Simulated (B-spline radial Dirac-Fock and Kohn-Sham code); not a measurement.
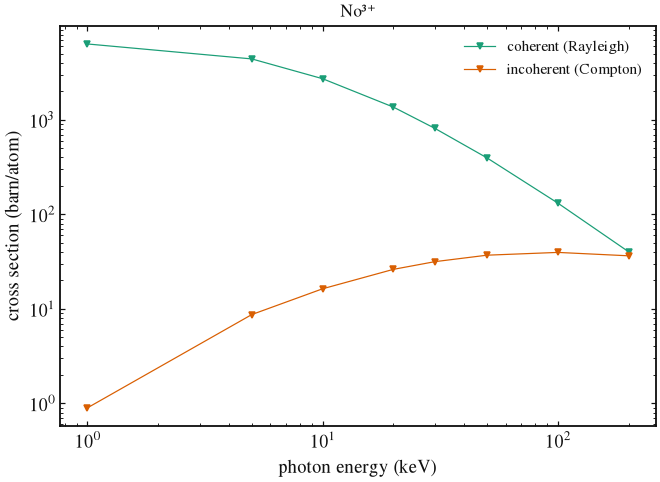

Coherent and incoherent photon scattering cross sections against photon energy, computed at the marked points and joined by straight lines. It refers to the ion No³⁺, configuration [Rn] 5f12 7s1, which is not the ground configuration. Computed with a B-spline radial code: Thomson × f² and Klein–Nishina × S on Dirac–Fock densities, without anomalous dispersion.

What are the two cross sections at 10.00 keV?

Coherent 2730 b, incoherent 16.3 b.
